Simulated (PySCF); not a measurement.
C3H14OSi3

```xyz
21

C    -3.3230   -0.2288   -0.0596
C    -2.0866   -1.0625    0.2449
C    -0.7715   -0.4102   -0.1892
Si   -0.3647    1.2291    0.6390
O     1.2150    1.6463    0.3304
Si    2.6645    1.3023   -0.3917
Si    3.3787   -0.8754    0.1328
H    -3.3259    0.7237    0.4951
H    -3.3840    0.0180   -1.1319
H    -4.2442   -0.7663    0.2115
H    -2.0468   -1.2753    1.3277
H    -2.1822   -2.0460   -0.2457
H     0.0716   -1.0933    0.0159
H    -0.7662   -0.2472   -1.2827
H    -1.2327    2.3362    0.1382
H    -0.5423    1.1104    2.1192
H     3.6820    2.2785    0.1009
H     2.5590    1.4526   -1.8784
H     2.4665   -1.9079   -0.4522
H     3.4090   -1.0631    1.6170
H     4.7558   -1.0999   -0.4100
```

Geometry: PBE0-D3(BJ)/def2-SVP.

Computed with PySCF, PBE0/pcSseg-1, SCF density, gas phase, non-relativistic.

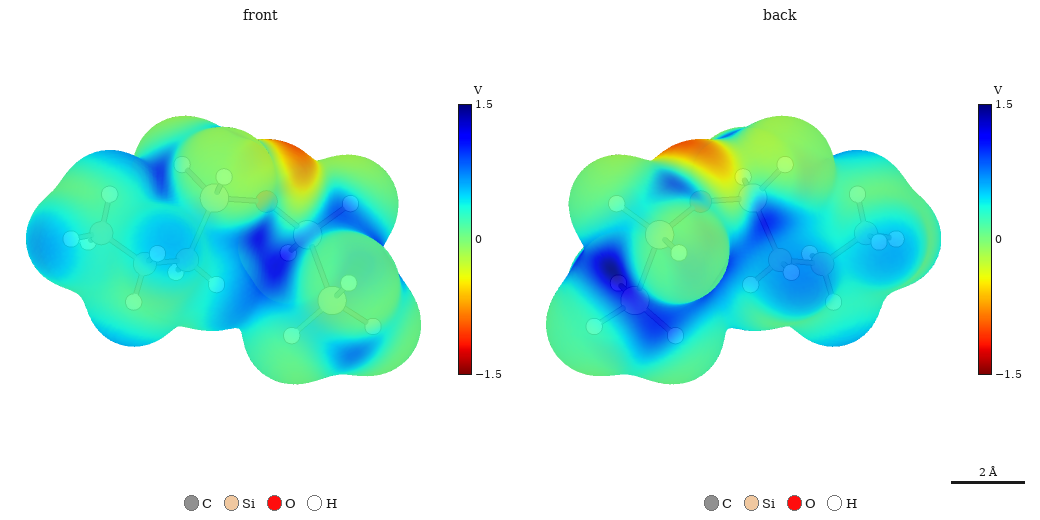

Figure 1. The electrostatic potential painted on the density surface at 0.002 e/bohr³, seen from the front and from behind; red is negative and blue positive.

> Where is the surface potential most negative and most positive?

The most negative region (about −0.9 V, or −21 kcal/mol for a unit charge) lies over O5, the most positive (about +1.2 V, or +28 kcal/mol for a unit charge) over Si6 and Si7.

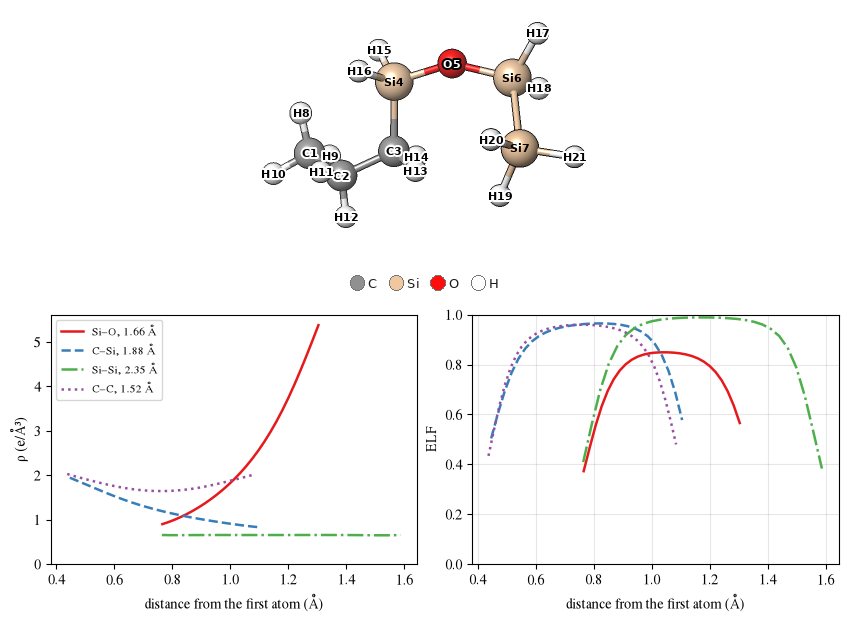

Figure 2. Electron density and electron localisation function along straight lines between neighbouring atoms. The curves leave out the atomic cores. The structure is drawn too.

> Compare the contacts.

Si–O (1.66 Å): the density is about 1.1 e/Å³ at the midpoint; the ELF peaks at about 0.85 between the atoms, as expected for a polar covalent bond.
C–Si (1.88 Å): the density is about 0.97 e/Å³ at the midpoint; the ELF peaks at about 0.95 between the atoms (localised, covalent bonding).
Si–Si (2.35 Å): ρ at the midpoint is about 0.66 e/Å³; the ELF peaks at about 1 between the atoms (a covalent bond).
C–C (1.52 Å): ρ at the midpoint is about 1.6 e/Å³; the ELF peaks at about 0.95 between the atoms (a shared electron pair).

Cost: the PBE0/pcSseg-1 NMR shielding run behind this (21 atoms in its input) needed 60 s of wall time on one thread of Arm Neoverse V1, with a peak memory of 0.93 GiB. The host was shared with other jobs, which can slow a run.
